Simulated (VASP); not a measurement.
**Run report: Cu, workfunction calculation (part 1 of 2)**

- system: Cu (slab, 9 atoms in the cell)
- method: Kohn-Sham DFT of a periodic cell, PBE, VASP PAW PBE potentials, recommended (VASP 6.6.1)

The run did not end well.

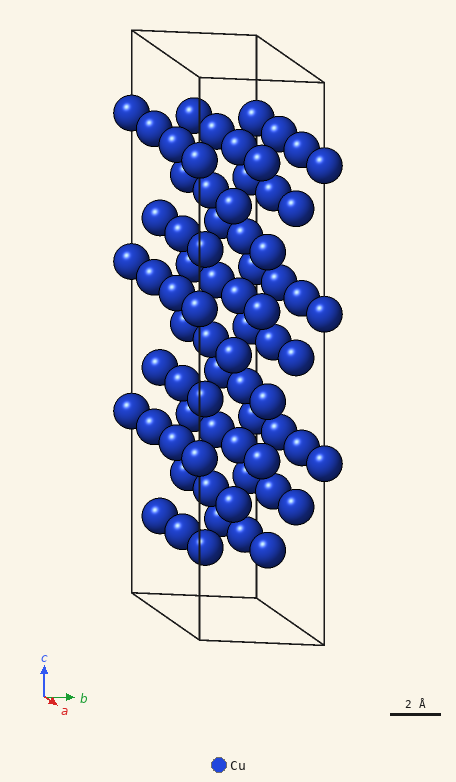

*The structure (spheres-only view of the 3 × 2 repeat of the cell, with the vacuum cut short, seen slightly off an axis).*

### INCAR
```
SYSTEM = Cu
PREC = Accurate ; ENCUT = 520
EDIFF = 1E-6 ; ISMEAR = 1
SIGMA = 0.2 ; LREAL = .False.
LASPH = .True. ; NELM = 80
ALGO = Normal ; ISIF = 2
LWAVE = .False. ; LCHARG = .True.
GGA = PE ; LELF = .True.
LVHAR = .True. ; LVACPOTAV = .True.
KPAR = 8
```

### KPOINTS
```
regular mesh
0
Gamma
  18 18 1
  0 0 0
```

### POSCAR
```
Cu                                      
1.0
    2.5703331496      0.0000000000      0.0000000000
    1.2851665748      2.2259738038      0.0000000000
    0.0000000000      0.0000000000     31.7893458280
  Cu            
     9
Direct
     0.3333333332999970    0.3333333332999970    0.2366209189793772
     0.6666666667000030    0.6666666667000030    0.3020040673627505
     0.0000000000000000    0.0000000000000000    0.3677175257159626
     0.3333333332999970    0.3333333332999970    0.4337593857245166
     0.6666666667000030    0.6666666667000030    0.5000000000000000
     1.0000000000000000    0.0000000000000000    0.5662406142754836
     0.3333333332999970    0.3333333332999970    0.6322824742840375
     0.6666666667000030    0.6666666667000030    0.6979959326372492
     1.0000000000000000    0.0000000000000000    0.7633790810206229
```

Run on 8 threads of Intel Xeon (Sapphire Rapids), 256 GiB of memory available, shared host.

Command:
```bash
cat potpaw_PBE.64/Cu/POTCAR > POTCAR
mpirun -np 8 vasp_std > vasp.out
```

### OSZICAR
```
N       E                     dE             d eps       ncg     rms          rms(c)
DAV:   1     0.941405298194E+03    0.94141E+03   -0.43784E+04  4382   0.256E+03
DAV:   2     0.932846555796E+02   -0.84812E+03   -0.82448E+03  4366   0.496E+02
DAV:   3    -0.348007648910E+02   -0.12809E+03   -0.11883E+03  4423   0.237E+02
DAV:   4    -0.402060043354E+02   -0.54052E+01   -0.53295E+01  4902   0.672E+01
DAV:   5    -0.403322252446E+02   -0.12622E+00   -0.12603E+00  5139   0.877E+00    0.226E+01
DAV:   6    -0.360822524106E+02    0.42500E+01   -0.92552E+01  4715   0.132E+02    0.121E+01
DAV:   7    -0.326364117501E+02    0.34458E+01   -0.17051E+01  5180   0.727E+01    0.346E+00
DAV:   8    -0.326682596850E+02   -0.31848E-01   -0.57991E+00  5505   0.583E+01    0.156E+00
DAV:   9    -0.326972584132E+02   -0.28999E-01   -0.10358E+00  4986   0.119E+01    0.199E+00
DAV:  10    -0.326360114750E+02    0.61247E-01   -0.13721E-01  5163   0.117E+01    0.113E+00
DAV:  11    -0.326176475595E+02    0.18364E-01   -0.10690E-01  5833   0.684E+00    0.247E-01
DAV:  12    -0.326211410051E+02   -0.34934E-02   -0.54743E-02  4949   0.263E+00    0.267E-01
DAV:  13    -0.326201618305E+02    0.97917E-03   -0.35738E-03  4892   0.115E+00    0.172E-01
DAV:  14    -0.326195406875E+02    0.62114E-03   -0.39463E-03  5158   0.109E+00    0.785E-02
DAV:  15    -0.326193175559E+02    0.22313E-03   -0.16904E-03  5003   0.826E-01    0.822E-02
DAV:  16    -0.326192574572E+02    0.60099E-04   -0.27466E-04  4946   0.344E-01    0.597E-02
DAV:  17    -0.326191712801E+02    0.86177E-04   -0.30849E-04  4910   0.286E-01    0.146E-02
DAV:  18    -0.326191952250E+02   -0.23945E-04   -0.24227E-04  4990   0.199E-01    0.374E-02
DAV:  19    -0.326191960717E+02   -0.84664E-06   -0.17701E-04  4737   0.218E-01    0.133E-02
DAV:  20    -0.326192103139E+02   -0.14242E-04   -0.27432E-05  5108   0.126E-01    0.582E-03
DAV:  21    -0.326192309416E+02   -0.20628E-04   -0.66503E-06  4580   0.367E-02    0.348E-03
DAV:  22    -0.326192437561E+02   -0.12814E-04   -0.29460E-06  3178   0.339E-02    0.234E-03
DAV:  23    -0.326192565209E+02   -0.12765E-04   -0.56517E-06  4291   0.380E-02    0.582E-03
DAV:  24    -0.326192631760E+02   -0.66551E-05   -0.54334E-06  4287   0.346E-02    0.212E-03
DAV:  25    -0.326192679873E+02   -0.48113E-05   -0.42721E-07  2584   0.119E-02    0.606E-04
DAV:  26    -0.326192717090E+02   -0.37217E-05   -0.18110E-07  2585   0.499E-03    0.261E-04
DAV:  27    -0.326192722547E+02   -0.54572E-06   -0.49639E-08  2586   0.359E-03
   1 F= -.32619272E+02 E0= -.32616704E+02  d E =-.770611E-02
```

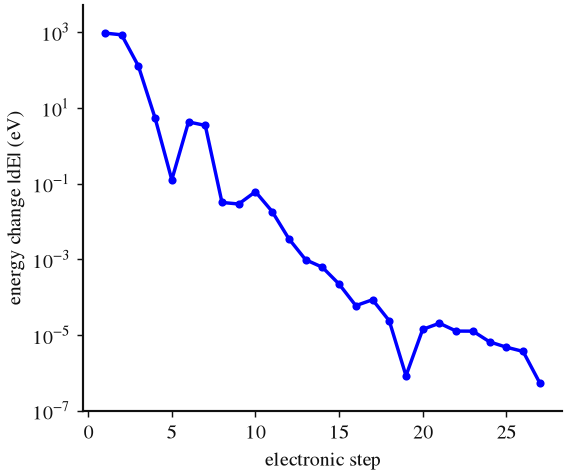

*Convergence of the self-consistent field: energy change |dE| against the electronic step.*

It takes 27 electronic steps. The density is held fixed in the first few steps, and dE rises again when its update begins.

### Parts of OUTCAR
```
SYSTEM = Cu
   PREC = Accurate
   ENCUT = 520
   EDIFF = 1E-6
   ISMEAR = 1
   LREAL = .False.
   LASPH = .True.
   NELM = 80
   ISIF = 2
   GGA = PE

 ion  position               nearest neighbor table
   1  0.333  0.333  0.237-   2 2.55   2 2.55   2 2.55
   2  0.667  0.667  0.302-   1 2.55   1 2.55   1 2.55   3 2.56   3 2.56   3 2.56
   3  0.000  0.000  0.368-   2 2.56   2 2.56   2 2.56   4 2.57   4 2.57   4 2.57
   4  0.333  0.333  0.434-   3 2.57   3 2.57   3 2.57   5 2.58   5 2.58   5 2.58
   5  0.667  0.667  0.500-   4 2.58   6 2.58   4 2.58   6 2.58   6 2.58   4 2.58
   6  0.000  0.000  0.566-   7 2.57   7 2.57   7 2.57   5 2.58   5 2.58   5 2.58
   7  0.333  0.333  0.632-   8 2.56   8 2.56   8 2.56   6 2.57   6 2.57   6 2.57
   8  0.667  0.667  0.698-   9 2.55   9 2.55   9 2.55   7 2.56   7 2.56   7 2.56
   9  0.000  0.000  0.763-   8 2.55   8 2.55   8 2.55

  LATTYP: Found a hexagonal cell.
 ALAT       =     2.5703331496
 C/A-ratio  =    12.3677920243

  Lattice vectors:

 A1 = (  -1.2851665748,  -2.2259738038,   0.0000000000)
 A2 = (   2.5703331496,   0.0000000000,   0.0000000000)
 A3 = (   0.0000000000,   0.0000000000,  31.7893458280)

Analysis of symmetry for initial positions (statically):
=====================================================================
 Subroutine PRICEL returns:
 Original cell was already a primitive cell.

 Routine SETGRP: Setting up the symmetry group for a
 hexagonal supercell.

 Subroutine GETGRP returns: Found 12 space group operations
 (whereof  6 operations were pure point group operations)
 out of a pool of 24 trial point group operations.

The static configuration has the point symmetry C_3v.
 The point group associated with its full space group is D_3d.

Analysis of symmetry for dynamics (positions and initial velocities):
=====================================================================
 Subroutine PRICEL returns:
 Original cell was already a primitive cell.

 Routine SETGRP: Setting up the symmetry group for a
 hexagonal supercell.

 Subroutine GETGRP returns: Found 12 space group operations
 (whereof  6 operations were pure point group operations)
 out of a pool of 24 trial point group operations.

The dynamic configuration has the point symmetry C_3v.
 The point group associated with its full space group is D_3d.

 Subroutine INISYM returns: Found 12 space group operations
 (whereof  6 operations are pure point group operations),
 and found     1 'primitive' translations

----------------------------------------------------------------------------------------

                                     Primitive cell

  volume of cell :     181.8826

  direct lattice vectors                    reciprocal lattice vectors
     2.570333150  0.000000000  0.000000000     0.389054625 -0.224620793  0.000000000
     1.285166575  2.225973804  0.000000000     0.000000000  0.449241585  0.000000000
     0.000000000  0.000000000 31.789345828     0.000000000  0.000000000  0.031457080

  length of vectors
     2.570333150  2.570333150 31.789345828     0.449241585  0.449241585  0.031457080

  position of ions in fractional coordinates (direct lattice)
     0.333333333  0.333333333  0.236620919
     0.666666667  0.666666667  0.302004067
     0.000000000  0.000000000  0.367717526
     0.333333333  0.333333333  0.433759386
     0.666666667  0.666666667  0.500000000
     0.000000000  0.000000000  0.566240614
     0.333333333  0.333333333  0.632282474
     0.666666667  0.666666667  0.697995933
     0.000000000  0.000000000  0.763379081

  ion indices of the primitive-cell ions
   primitive index   ion index
                 1           1
                 2           2
                 3           3
                 4           4
                 5           5
                 6           6
                 7           7
                 8           8
                 9           9

----------------------------------------------------------------------------------------

 KPOINTS: regular mesh

Automatic generation of k-mesh.
 Grid dimensions read from file:
 generate k-points for:   18   18    1

 Generating k-lattice:

  Cartesian coordinates                     Fractional coordinates (reciprocal lattice)
     0.021614146 -0.012478933  0.000000000     0.055555556  0.000000000  0.000000000
     0.000000000  0.024957866  0.000000000     0.000000000  0.055555556  0.000000000
     0.000000000  0.000000000  0.031457080     0.000000000  0.000000000  1.000000000

  Length of vectors
     0.024957866  0.024957866  0.031457080

  Shift w.r.t. Gamma in fractional coordinates (k-lattice)
     0.000000000  0.000000000  0.000000000

 Subroutine IBZKPT returns following result:
 ===========================================

 Found     37 irreducible k-points:

 Following reciprocal coordinates:
            Coordinates               Weight
  0.000000  0.000000  0.000000      1.000000
  0.055556 -0.000000  0.000000      6.000000
  0.111111 -0.000000  0.000000      6.000000
  0.166667 -0.000000  0.000000      6.000000
  0.222222  0.000000  0.000000      6.000000
  0.277778  0.000000  0.000000      6.000000
  0.333333 -0.000000  0.000000      6.000000
  0.388889  0.000000  0.000000      6.000000
  0.444444  0.000000  0.000000      6.000000
  0.500000  0.000000  0.000000      3.000000
  0.111111  0.055556  0.000000      6.000000
  0.166667  0.055556  0.000000     12.000000
  0.222222  0.055556  0.000000     12.000000
  0.277778  0.055556  0.000000     12.000000
  0.333333  0.055556  0.000000     12.000000
  0.388889  0.055556  0.000000     12.000000
  0.444444  0.055556  0.000000     12.000000
  0.500000  0.055556  0.000000     12.000000
  0.222222  0.111111  0.000000      6.000000
  0.277778  0.111111  0.000000     12.000000
  0.333333  0.111111  0.000000     12.000000
  0.388889  0.111111  0.000000     12.000000
  0.444444  0.111111  0.000000     12.000000
  0.500000  0.111111  0.000000     12.000000
 [... further k-points ...]
   k-points           NKPTS =     37   k-points in BZ     NKDIM =     37   number of bands    NBANDS=     59
   number of dos      NEDOS =    301   number of ions     NIONS =      9
   total plane-waves  NPLWV =  96000
   dimension x,y,z NGX =    20 NGY =   20 NGZ =  240
   dimension x,y,z NGXF=    40 NGYF=   40 NGZF=  480
   ions per type =               9
   NGX,Y,Z   is equivalent  to a cutoff of  12.94, 12.94, 12.55 a.u.
   NGXF,Y,Z  is equivalent  to a cutoff of  25.87, 25.87, 25.10 a.u.
 SYSTEM =  Cu
   PREC   = accura    normal or accurate (medium, high low for compatibility)
   ISTART =      0    job   : 0-new  1-cont  2-samecut
   ICHARG =      2    charge: 1-file 2-atom 10-const
   ISPIN  =      1    spin polarized calculation?
   LNONCOLLINEAR =      F non collinear calculations
   LSORBIT =      F    spin-orbit coupling
   LASPH  =      T    aspherical Exc in radial PAW
   ENCUT  =  520.0 eV  38.22 Ry    6.18 a.u.   4.78  4.78 59.11*2*pi/ulx,y,z
   NELM   =     80;   NELMIN=  2; NELMDL= -5     # of ELM steps
   EDIFF  = 0.1E-05   stopping-criterion for ELM
   LREAL  =      F    real-space projection
   EDIFFG = 0.1E-04   stopping-criterion for IOM
   NSW    =      0    number of steps for IOM
   IBRION =     -1    ionic relax: 0-MD 1-quasi-New 2-CG
   NFREE  =      0    steps in history (QN), initial steepest desc. (CG)
   ISIF   =      2    stress and relaxation
   ISYM   =      2    0-nonsym 1-usesym 2-fastsym
   POTIM  = 0.5000    time-step for ionic-motion
   TEBEG  =    0.0;   TEEND  =   0.0 temperature during run
   PSTRESS=    0.0 pullay stress
   NELECT =      99.0000    total number of electrons
   NUPDOWN=      -1.0000    fix difference up-down
   EMIN   =  10.00;   EMAX   =-10.00  energy-range for DOS
   EFERMI =   0.00;   METHOD = LEGACY
   ISMEAR =     1;   SIGMA  =   0.20  broadening in eV -4-tet -1-fermi 0-gaus
   EFERMI_NEDOS =   21; number of points for ismear=-14 and -15
   IALGO  =     38    algorithm
   IMIX   =      4    mixing-type and parameters
     AMIX     =   0.40;   BMIX     =  1.00
     AMIX_MAG =   1.60;   BMIX_MAG =  1.00
  volume/ion in A,a.u.               =      20.21       136.38
  Fermi-wavevector in a.u.,A,eV,Ry     =   1.336666  2.525932 24.309200  1.786676
  Thomas-Fermi vector in A             =   2.465275
   LORBIT       =      0    0 simple, 1 ext, 2 COOP (PROOUT), +10 PAW based schemes
   GGA     = PE    functional components
   LHFCALC =     F    Hartree Fock is set to
   AEXX    =    0.0000 exact exchange contribution
   IVDW    =     0    specifies the selected vdW correction
   LEPSILON=     F    determine dielectric tensor
   LRPA    =     F    only Hartree local field effects (RPA)
 non-spin polarized calculation
 Methfessel and Paxton  Order N= 1 SIGMA  =   0.20
  energy-cutoff  :      520.00
  volume of cell :      181.88
 maximum number of plane-waves:      4944
   NGX =  9   NGY =  9   NGZ =119

 number of electron      98.9999995 magnetization

 Free energy of the ion-electron system (eV)
  ---------------------------------------------------
  ext. energy  EPLUGINS =         0.00000000
  ---------------------------------------------------
  free energy    TOTEN  =       -32.61927225 eV

  energy without entropy =      -32.61156615  energy(sigma->0) =      -32.61670355

 E-fermi :   2.4896     XC(G=0):  -8.0701     alpha+bet : -7.8451

 val. band max:        2.4877850649   @ k =   0.4444   0.0556   0.0000
 cond. band min:       2.5024156331   @ k =   0.4444   0.2222   0.0000
 fundamental gap:      0.0146305682
 Fermi energy:         2.4895963756
```

Run time: the VASP run behind this lasted 1.8 min of wall time on 8 MPI ranks of Intel Xeon Platinum 8488C (Sapphire Rapids). The machine was shared with other jobs.
